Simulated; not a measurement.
## Run report: CsN, geometry relaxation (part 1 of 2)

The run: geometry relaxation of CsN (Cmc2₁, 4 atoms in the cell). Method and program: DFT PBE, scalar-relativistic, plane waves, PAW, spin-polarised.

The structure was made by a generator, so it may or may not be a known phase. Figures and captions count atoms from 1; the log counts them from 0 in places.

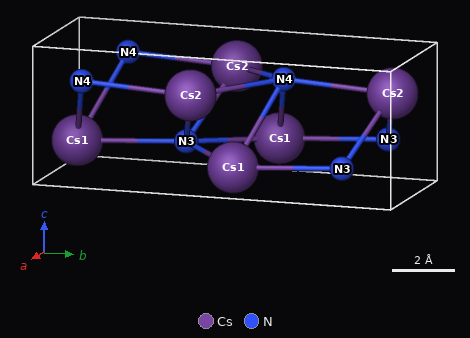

Figure 1. The input geometry (ball-and-stick view of the cell 2 times as large as that of the calculation, set on its symmetry axes, seen slightly off an axis; atoms are numbered from 1 in the order of the input). An atom can appear more than once, as a periodic image.

## The input
```yaml
crystal:
  lattice:
    - [2.38949156, -6.18255393, 0.0]
    - [2.38949156, 6.18255393, 0.0]
    - [0.0, 0.0, 4.6337491]
  atoms:
    - { symbol: Cs, position: [0.44051175, 0.55948825, 0.77367279] }
    - { symbol: Cs, position: [0.55948825, 0.44051175, 0.27367279] }
    - { symbol: "N", position: [0.13635668, 0.86364332, 0.72632721], spin: 1.0 }
    - { symbol: "N", position: [0.86364332, 0.13635668, 0.22632721], spin: 1.0 }
basis:
  ecutwfc: 420
kpoints:
  mp_grid: { grid: [4, 4, 4] }
hamiltonian:
  xc: pbe
scf:
  occupations: { method: gaussian, width: 0.1 }
  lower_state_search: "off"
output:
  forces: true
  stress: true
  eigenvalues: true
  populations: true
magnetization:
  spin_polarized: true
relax:
  adjacent_minimum: "off"
  f_tol: 0.04
  max_steps: 70
  cell: { stress_tol: 0.4 }
```

Run on 1 thread of AMD EPYC (Zen 3), 189 GiB of memory available, shared host.

Command:
```bash
dft run input.yaml --threads 1 --pin off --max-ram 2560MiB --backend cpu --events-out ev --progress --plain --runs-dir out
```

## What the program printed
```
Engine: dft, x86_64-unknown-linux-gnu
Pseudopotentials: kind: paw
Pseudopotential: Cs, paw, valence charge 9, recommended cutoff 420 eV (normal), Cs.paw
Pseudopotential: N, paw, valence charge 5, recommended cutoff 420 eV (normal), N.paw
Functional definition: PBE
  parameter kappa = 0.804
  parameter beta = 0.06672455060314922
  exchange = pbe_x(kappa = kappa, mu = beta*pi^2/3)
  correlation = pbe_c(beta = beta)
Crystal: 4 atoms, lattice volume = 136.910 Å³
Basis set: ecut = 420 eV, 2649 PW (Γ), exchange–correlation on 90×90×64 points (8 copies of the dense FFT grid, shifted against one another)
Bands: 19, of which v1, the nominal top of the filled ones, is band 14 counted from 1 (13 counted from 0)
Symmetry: 4 space group operations
Space group: Cmc21 (ITA 36), of the structure as read, at distance tolerance 5.2e-5 Å
Magnetic group: BNS 36.172 (UNI 270), of the structure as read, at distance tolerance 5.2e-5 Å
k-points: 21 of 64 (time reversal used)
Non-local potential: Cs, projectors of the file, l = 0: 3, l = 1: 2, l = 2: 2, l = 3: 2
Non-local potential: N, projectors of the file, l = 0: 2, l = 1: 2, l = 2: 1
PAW form: soft (Blöchl's): semilocal exchange-correlation on the pseudo side does not see the compensation charge
PAW one-centre angular grid: Cs, 194 points (default); XC on 64 Gauss nodes
PAW one-centre angular grid: N, 110 points (default); XC on 64 Gauss nodes
Initial density: superposition of atomic densities (chi_scale 0.1, normalization cell, long waves kept (reshape's long-wave potential 0.03 eV rms))
Starting moments: Σ|m| = 2 μB on 2 of 4 sites
Initial wavefunctions: pseudopotential atomic-orbital guess
Functional: x = pbe(κ = 0.804, μ = 0.2195149727645171), c = pbe(β = 0.06672455060314922)
SCF iter   1: F=—  HF=-12101.479465 eV  |F-HF|=—  |Δ(HF+E_count)|=         —  Δρ=4.93e-2 (↑2.15e-2 ↓4.93e-2)  dr2=1.21e1  dr2_m=4.11e-1  M=3.716 μB ∫|m|=3.733 μB  β_m=1.00  ethr=3.10e-3  ⟨swp⟩=8.9  Hψ=5457  notcnv=0
preconditioner: auto → Kerker (q_TF=auto, 2.094 Å⁻¹)  [metal: Δε(μ)=0.015 eV  Ē_g=9.326 eV  σ=0.100 eV  W_gap=0.08  n_scr=26 (ndim 8)  ℏωp=15.5 eV  f_vac=0.000  D(μ)=6.52/eV (n_scr^D=54)]
spin=Collinear: Kerker preconditioning applied to the charge; magnetization (m = ρ↑ − ρ↓) channel mixes plain (no charge-response kernel on spin).
SCF iter   2: F=—  HF=-12100.274864 eV  |F-HF|=—  |Δ(HF+E_count)|=    1.20e0  Δρ=2.25e-2 (↑9.37e-3 ↓2.25e-2)  dr2=2.78e0  dr2_m=1.60e-1  M=4.000 μB ∫|m|=4.079 μB  β_m=1.00  ethr=3.10e-3  ⟨swp⟩=2.9  Hψ=1811  notcnv=0  defer=29
SCF iter   3: F=—  HF=-12099.976317 eV  |F-HF|=—  |Δ(HF+E_count)|=   2.99e-1  Δρ=1.36e-2 (↑8.48e-3 ↓1.36e-2)  dr2=1.16e0  dr2_m=3.96e-2  M=4.000 μB ∫|m|=4.101 μB  β_m=1.00  ethr=3.10e-3  ⟨swp⟩=2.6  Hψ=1373  notcnv=0  defer=29
SCF iter   4: F=—  HF=-12099.681920 eV  |F-HF|=—  |Δ(HF+E_count)|=   2.94e-1  Δρ=1.26e-2 (↑1.26e-2 ↓1.03e-2)  dr2=3.78e-1  dr2_m=9.65e-3  M=4.000 μB ∫|m|=4.062 μB  β_m=1.00  ethr=3.10e-3  ⟨swp⟩=3.4  Hψ=1936  notcnv=0  defer=24
SCF iter   5: F=—  HF=-12099.689676 eV  |F-HF|=—  |Δ(HF+E_count)|=   7.76e-3  Δρ=5.19e-3 (↑5.19e-3 ↓2.79e-3)  dr2=9.88e-2  dr2_m=7.09e-3  M=4.000 μB ∫|m|=4.074 μB  β_m=1.00  ethr=1.35e-3  ⟨swp⟩=3.7  Hψ=1876  notcnv=0  defer=23
SCF iter   6: F=—  HF=-12099.723812 eV  |F-HF|=—  |Δ(HF+E_count)|=   3.41e-2  Δρ=3.53e-3 (↑3.53e-3 ↓2.15e-3)  dr2=4.06e-2  dr2_m=1.69e-3  M=4.000 μB ∫|m|=4.080 μB  β_m=1.00  ethr=3.53e-4  ⟨swp⟩=2.0  Hψ=1436  notcnv=0  defer=23
SCF iter   7: F=—  HF=-12099.739255 eV  |F-HF|=—  |Δ(HF+E_count)|=   1.54e-2  Δρ=2.38e-3 (↑9.05e-4 ↓2.38e-3)  dr2=8.84e-3  dr2_m=1.33e-3  M=4.000 μB ∫|m|=4.079 μB  β_m=1.00  ethr=1.45e-4  ⟨swp⟩=2.0  Hψ=1166  notcnv=0  defer=23
SCF iter   8: F=—  HF=-12099.756092 eV  |F-HF|=—  |Δ(HF+E_count)|=   1.68e-2  Δρ=2.00e-3 (↑1.32e-3 ↓2.00e-3)  dr2=1.07e-2  dr2_m=9.02e-4  M=4.000 μB ∫|m|=4.078 μB  β_m=1.00  ethr=3.16e-5  ⟨swp⟩=2.0  Hψ=1533  notcnv=0  defer=23
SCF iter   9: F=—  HF=-12099.759901 eV  |F-HF|=—  |Δ(HF+E_count)|=   3.81e-3  Δρ=9.16e-4 (↑4.98e-4 ↓9.16e-4)  dr2=1.88e-3  dr2_m=1.34e-4  M=4.000 μB ∫|m|=4.078 μB  β_m=1.00  ethr=3.16e-5  ⟨swp⟩=2.1  Hψ=1313  notcnv=0  defer=22
SCF iter  10: F=—  HF=-12099.762796 eV  |F-HF|=—  |Δ(HF+E_count)|=   2.89e-3  Δρ=4.84e-4 (↑4.16e-4 ↓4.84e-4)  dr2=8.96e-4  dr2_m=3.88e-5  M=4.000 μB ∫|m|=4.078 μB  β_m=1.00  ethr=6.71e-6  ⟨swp⟩=2.0  Hψ=1120  notcnv=0  defer=22
SCF iter  11: F=—  HF=-12099.764233 eV  |F-HF|=—  |Δ(HF+E_count)|=   1.44e-3  Δρ=9.76e-5 (↑9.21e-5 ↓9.76e-5)  dr2=3.95e-5  dr2_m=1.58e-6  M=4.000 μB ∫|m|=4.078 μB  β_m=0.30  ethr=3.20e-6  ⟨swp⟩=2.3  Hψ=1260  notcnv=0  defer=22
Mixer restart at iter 11: flushing history
spin-set hold released at iteration 11 (site moments contracting): the magnetisation degrees of freedom join the quasi-Newton model from the next iteration; the mixer history was flushed
SCF iter  12: F=—  HF=-12099.764999 eV  |F-HF|=—  |Δ(HF+E_count)|=   7.66e-4  Δρ=7.91e-5 (↑7.34e-5 ↓7.91e-5)  dr2=3.10e-5  dr2_m=1.64e-6  M=4.000 μB ∫|m|=4.078 μB  β_m=0.65  ethr=1.41e-7  ⟨swp⟩=2.2  Hψ=1150  notcnv=0  defer=22
SCF iter  13: F=—  HF=-12099.765776 eV  |F-HF|=—  |Δ(HF+E_count)|=   7.78e-4  Δρ=4.95e-5 (↑4.14e-5 ↓4.95e-5)  dr2=1.05e-5  dr2_m=1.47e-6  M=4.000 μB ∫|m|=4.078 μB  β_m=0.82  ethr=1.11e-7  ⟨swp⟩=2.0  Hψ=1278  notcnv=0  defer=22
SCF iter  14: F=—  HF=-12099.765758 eV  |F-HF|=—  |Δ(HF+E_count)|=   1.80e-5  Δρ=3.70e-5 (↑1.85e-5 ↓3.70e-5)  dr2=5.06e-6  dr2_m=3.68e-7  M=4.000 μB ∫|m|=4.078 μB  β_m=0.91  ethr=3.75e-8  ⟨swp⟩=2.0  Hψ=1236  notcnv=0  defer=22
SCF iter  15: F=—  HF=-12099.765759 eV  |F-HF|=—  |Δ(HF+E_count)|=   1.23e-6  Δρ=7.26e-6 (↑5.16e-6 ↓7.26e-6)  dr2=3.00e-7  dr2_m=2.35e-8  M=4.000 μB ∫|m|=4.078 μB  β_m=0.96  ethr=1.81e-8  ⟨swp⟩=2.3  Hψ=1288  notcnv=0  defer=22
SCF iter  16: F=-12099.765760 eV  HF=-12099.765760 eV  |F-HF|=5.40e-8  |Δ(HF+E_count)|=   1.91e-7  Δρ=4.02e-6 (↑2.96e-6 ↓4.02e-6)  dr2=9.18e-8  dr2_m=7.71e-9  M=4.000 μB ∫|m|=4.078 μB  ethr=3.57e-10  ⟨swp⟩=9.0  Hψ=4238  notcnv=0
SCF 1 converged in 16 iterations: F = -12099.765760 eV  dr2 = 9.18e-8
  greatest PAW one-centre occupation: 0.928 electrons in one spin orbital (limit 2), on the Cs atom at site 1 (counted from 0), in its partial waves of l = 0
relax step   1: F+E_penalty+E_count = -12099.76575956 eV  Δ(F+E_penalty+E_count) = +0.000e0 eV  max|allowed force component| = 6.125e0 eV/Å  Δτ_max = 0.0000 Å  P = +8.318 GPa  Ω = 136.910 Å³  (16 SCF iters, dr2 threshold 1.00e-7 eV, accepted)
Crystal: 4 atoms, lattice volume = 140.282 Å³
Basis set: ecut = 420 eV, 2753 PW (Γ), exchange–correlation on 90×90×64 points (8 copies of the dense FFT grid, shifted against one another)
Initial density: handed on by an earlier stage of this run
Starting moments: Σ|m| = 2 μB on 2 of 4 sites; this step starts from the density that it was given
Initial wavefunctions: those handed on with the density
iter 1 solved again at ethr=7.35e-4 eV; its pass at ethr=3.10e-3 eV (dr2=2.06e-1 eV) is discarded
SCF iter   1: F=—  HF=-12102.014202 eV  |F-HF|=—  |Δ(HF+E_count)|=         —  Δρ=5.32e-3 (↑3.56e-3 ↓5.32e-3)  dr2=2.03e-1  dr2_m=6.49e-3  M=4.000 μB ∫|m|=4.076 μB  β_m=0.30  ethr=7.35e-4  ⟨swp⟩=1.0  Hψ=5618  notcnv=0
preconditioner: auto → Kerker (q_TF=auto, 2.086 Å⁻¹)  [metal: Δε(μ)=0.004 eV  Ē_g=9.633 eV  σ=0.100 eV  W_gap=0.02  n_scr=26 (ndim 8)  ℏωp=15.4 eV  f_vac=0.076  D(μ)=2.00/eV (n_scr^D=8)]
spin=Collinear: Kerker preconditioning applied to the charge; magnetization (m = ρ↑ − ρ↓) channel mixes plain (no charge-response kernel on spin).
SCF iter   2: F=—  HF=-12101.994455 eV  |F-HF|=—  |Δ(HF+E_count)|=   1.97e-2  Δρ=3.75e-3 (↑2.55e-3 ↓3.75e-3)  dr2=1.22e-1  dr2_m=3.47e-3  M=4.000 μB ∫|m|=4.076 μB  β_m=0.65  ethr=7.24e-4  ⟨swp⟩=1.0  Hψ=798  notcnv=0
SCF iter   3: F=—  HF=-12101.964628 eV  |F-HF|=—  |Δ(HF+E_count)|=   2.98e-2  Δρ=7.21e-4 (↑7.11e-4 ↓7.21e-4)  dr2=1.18e-2  dr2_m=7.17e-5  M=4.000 μB ∫|m|=4.075 μB  β_m=0.67  ethr=4.34e-4  ⟨swp⟩=2.2  Hψ=1474  notcnv=0
SCF iter   4: F=—  HF=-12101.961754 eV  |F-HF|=—  |Δ(HF+E_count)|=   2.87e-3  Δρ=4.37e-4 (↑4.09e-4 ↓4.37e-4)  dr2=3.10e-3  dr2_m=2.31e-5  M=4.000 μB ∫|m|=4.075 μB  β_m=0.83  ethr=4.20e-5  ⟨swp⟩=2.4  Hψ=1220  notcnv=0  defer=1
SCF iter   5: F=—  HF=-12101.961258 eV  |F-HF|=—  |Δ(HF+E_count)|=   4.96e-4  Δρ=1.66e-4 (↑1.37e-4 ↓1.66e-4)  dr2=2.66e-4  dr2_m=5.98e-6  M=4.000 μB ∫|m|=4.076 μB  β_m=0.92  ethr=1.11e-5  ⟨swp⟩=2.7  Hψ=1383  notcnv=0  defer=1
SCF iter   6: F=—  HF=-12101.961539 eV  |F-HF|=—  |Δ(HF+E_count)|=   2.81e-4  Δρ=6.61e-5 (↑4.93e-5 ↓6.61e-5)  dr2=3.46e-5  dr2_m=6.44e-7  M=4.000 μB ∫|m|=4.076 μB  β_m=0.96  ethr=9.49e-7  ⟨swp⟩=2.4  Hψ=1312  notcnv=0  defer=1
SCF iter   7: F=—  HF=-12101.961622 eV  |F-HF|=—  |Δ(HF+E_count)|=   8.34e-5  Δρ=3.13e-5 (↑1.72e-5 ↓3.13e-5)  dr2=4.18e-6  dr2_m=3.25e-7  M=4.000 μB ∫|m|=4.076 μB  β_m=0.98  ethr=1.24e-7  ⟨swp⟩=2.1  Hψ=1296  notcnv=0  defer=1
SCF iter   8: F=-12101.961635 eV  HF=-12101.961635 eV  |F-HF|=2.36e-7  |Δ(HF+E_count)|=   1.25e-5  Δρ=9.52e-6 (↑4.68e-6 ↓9.52e-6)  dr2=1.79e-7  dr2_m=3.87e-8  M=4.000 μB ∫|m|=4.076 μB  ethr=1.43e-9  ⟨swp⟩=5.5  Hψ=4648  notcnv=0
SCF 2 converged in 8 iterations: F = -12101.961635 eV  dr2 = 1.79e-7
  greatest PAW one-centre occupation: 0.926 electrons in one spin orbital (limit 2), on the Cs atom at site 1 (counted from 0), in its partial waves of l = 0
relax step   2: F+E_penalty+E_count = -12101.96163474 eV  Δ(F+E_penalty+E_count) = -2.196e0 eV  max|allowed force component| = 3.205e0 eV/Å  Δτ_max = 0.1994 Å  P = +2.568 GPa  Ω = 140.282 Å³  energy of the carried Pulay correction = -2.796e-3 eV  (8 SCF iters, dr2 threshold 4.00e-7 eV, accepted)
[... from here on the SCF iterations and repeated set-up lines of each step are left out, up to the last step ...]
SCF 3 converged in 8 iterations: F = -12102.951221 eV  dr2 = 2.21e-7
relax step   3: F+E_penalty+E_count = -12102.95122121 eV  Δ(F+E_penalty+E_count) = -9.896e-1 eV  max|allowed force component| = 1.689e0 eV/Å  Δτ_max = 0.1942 Å  P = +0.554 GPa  Ω = 137.964 Å³  energy of the carried Pulay correction = -8.814e-4 eV  (8 SCF iters, dr2 threshold 4.00e-7 eV, accepted)
SCF 4 converged in 9 iterations: F = -12103.484048 eV  dr2 = 1.72e-7
relax step   4: F+E_penalty+E_count = -12103.48404822 eV  Δ(F+E_penalty+E_count) = -5.328e-1 eV  max|allowed force component| = 7.606e-1 eV/Å  Δτ_max = 0.2000 Å  P = -0.263 GPa  Ω = 132.488 Å³  energy of the carried Pulay correction = +3.773e-3 eV  (9 SCF iters, dr2 threshold 4.00e-7 eV, accepted)
SCF 5 converged in 12 iterations: F = -12103.725815 eV  dr2 = 6.57e-9
relax step   5: F+E_penalty+E_count = -12103.72581496 eV  Δ(F+E_penalty+E_count) = -2.418e-1 eV  max|allowed force component| = 1.433e-1 eV/Å  Δτ_max = 0.1871 Å  P = -0.400 GPa  Ω = 127.406 Å³  energy of the carried Pulay correction = +8.265e-3 eV  (12 SCF iters, dr2 threshold 4.00e-7 eV, accepted)
SCF 6 converged in 67 iterations: F = -12103.777681 eV  dr2 = 2.62e-7
relax step   6: F+E_penalty+E_count = -12103.77768085 eV  Δ(F+E_penalty+E_count) = -5.187e-2 eV  max|allowed force component| = 1.158e-1 eV/Å  Δτ_max = 0.1096 Å  P = -0.138 GPa  Ω = 122.991 Å³  energy of the carried Pulay correction = +1.231e-2 eV  (67 SCF iters, dr2 threshold 4.00e-7 eV, accepted)
SCF 7 converged in 24 iterations: F = -12103.812267 eV  dr2 = 2.08e-11
relax step   7: F+E_penalty+E_count = -12103.81226659 eV  Δ(F+E_penalty+E_count) = -3.459e-2 eV  max|allowed force component| = 1.422e-1 eV/Å  Δτ_max = 0.0980 Å  P = -0.087 GPa  Ω = 121.006 Å³  energy of the carried Pulay correction = +1.418e-2 eV  (24 SCF iters, accepted)
SCF 8 converged in 13 iterations: F = -12103.847851 eV  dr2 = 2.44e-10
relax step   8: F+E_penalty+E_count = -12103.84785130 eV  Δ(F+E_penalty+E_count) = -3.558e-2 eV  max|allowed force component| = 1.400e-1 eV/Å  Δτ_max = 0.1016 Å  P = -0.050 GPa  Ω = 119.102 Å³  energy of the carried Pulay correction = +1.599e-2 eV  (13 SCF iters, accepted)
SCF 9 converged in 10 iterations: F = -12103.885811 eV  dr2 = 3.87e-10
relax step   9: F+E_penalty+E_count = -12103.88581056 eV  Δ(F+E_penalty+E_count) = -3.796e-2 eV  max|allowed force component| = 6.162e-2 eV/Å  Δτ_max = 0.1950 Å  P = +0.036 GPa  Ω = 117.067 Å³  energy of the carried Pulay correction = +1.796e-2 eV  (10 SCF iters, accepted)
SCF 10 converged in 9 iterations: F = -12103.889688 eV  dr2 = 1.42e-10
relax step  10: F+E_penalty+E_count = -12103.88968750 eV  Δ(F+E_penalty+E_count) = -3.877e-3 eV  max|allowed force component| = 1.024e-2 eV/Å  Δτ_max = 0.0490 Å  P = +0.071 GPa  Ω = 116.805 Å³  energy of the carried Pulay correction = +1.822e-2 eV  (9 SCF iters, accepted)
Basis set: ecut = 420 eV, 2321 PW (Γ), exchange–correlation on 90×90×72 points (8 copies of the dense FFT grid, shifted against one another)
Initial wavefunctions: pseudopotential atomic-orbital guess (no wavefunctions were taken with the density)
iter 1 solved again at ethr=1.37e-6 eV; its pass at ethr=3.10e-3 eV (dr2=3.82e-4 eV) is discarded
SCF iter   1: F=—  HF=-12103.887235 eV  |F-HF|=—  |Δ(HF+E_count)|=         —  Δρ=1.99e-4 (↑1.99e-4 ↓5.73e-5)  dr2=5.87e-6  dr2_m=7.80e-6  M=4.000 μB ∫|m|=4.047 μB  β_m=0.30  ethr=1.37e-6  ⟨swp⟩=2.4  Hψ=6120  notcnv=0
preconditioner: auto → Kerker (q_TF=auto, 2.150 Å⁻¹)  [metal: Δε(μ)=0.044 eV  Ē_g=9.568 eV  σ=0.100 eV  W_gap=0.24  n_scr=22 (ndim 8)  ℏωp=16.8 eV  f_vac=0.017  D(μ)=0.82/eV (n_scr^D=2)]
spin=Collinear: Kerker preconditioning applied to the charge; magnetization (m = ρ↑ − ρ↓) channel mixes plain (no charge-response kernel on spin).
SCF iter   2: F=—  HF=-12103.887277 eV  |F-HF|=—  |Δ(HF+E_count)|=   4.22e-5  Δρ=1.41e-4 (↑1.41e-4 ↓4.29e-5)  dr2=2.81e-6  dr2_m=4.01e-6  M=4.000 μB ∫|m|=4.047 μB  β_m=0.65  ethr=2.10e-8  ⟨swp⟩=2.2  Hψ=1235  notcnv=0
SCF iter   3: F=—  HF=-12103.887350 eV  |F-HF|=—  |Δ(HF+E_count)|=   7.28e-5  Δρ=1.53e-5 (↑6.59e-6 ↓1.53e-5)  dr2=1.20e-7  dr2_m=8.50e-8  M=4.000 μB ∫|m|=4.047 μB  β_m=0.81  ethr=1.00e-8  ⟨swp⟩=2.0  Hψ=1311  notcnv=0
SCF iter   4: F=—  HF=-12103.887350 eV  |F-HF|=—  |Δ(HF+E_count)|=   2.48e-7  Δρ=7.37e-6 (↑1.82e-6 ↓7.37e-6)  dr2=4.13e-8  dr2_m=1.85e-8  M=4.000 μB ∫|m|=4.047 μB  β_m=0.91  ethr=4.29e-10  ⟨swp⟩=2.0  Hψ=1313  notcnv=0
SCF iter   5: F=—  HF=-12103.887350 eV  |F-HF|=—  |Δ(HF+E_count)|=   3.47e-8  Δρ=6.71e-7 (↑6.71e-7 ↓6.45e-7)  dr2=2.84e-9  dr2_m=7.05e-11  M=4.000 μB ∫|m|=4.047 μB  β_m=0.95  ethr=1.48e-10  ⟨swp⟩=2.0  Hψ=1308  notcnv=0
SCF iter   6: F=-12103.887350 eV  HF=-12103.887350 eV  |F-HF|=4.37e-11  |Δ(HF+E_count)|=   1.36e-9  Δρ=2.16e-7 (↑2.16e-7 ↓2.14e-7)  dr2=4.32e-10  dr2_m=1.25e-11  M=4.000 μB ∫|m|=4.047 μB  ethr=9.14e-12  ⟨swp⟩=4.1  Hψ=2606  notcnv=0
SCF 11 converged in 6 iterations: F = -12103.887350 eV  dr2 = 4.32e-10
relax step  11: F+E_penalty+E_count = -12103.88735043 eV  Δ(F+E_penalty+E_count) = +2.337e-3 eV  max|allowed force component| = 1.065e-2 eV/Å  Δτ_max = 0.0000 Å  P = +0.022 GPa  Ω = 116.805 Å³  stress off target by 1.83e-1 GPa  SCF on the basis re-selected at this cell (its energy is not comparable with the rows above)  (6 SCF iters)
```

The PBE cell relaxation behind this (4 atoms in its input) took 9.4 min on one thread of AMD EPYC (Zen 3). The machine was shared, so the time is rough. The program was a development build.
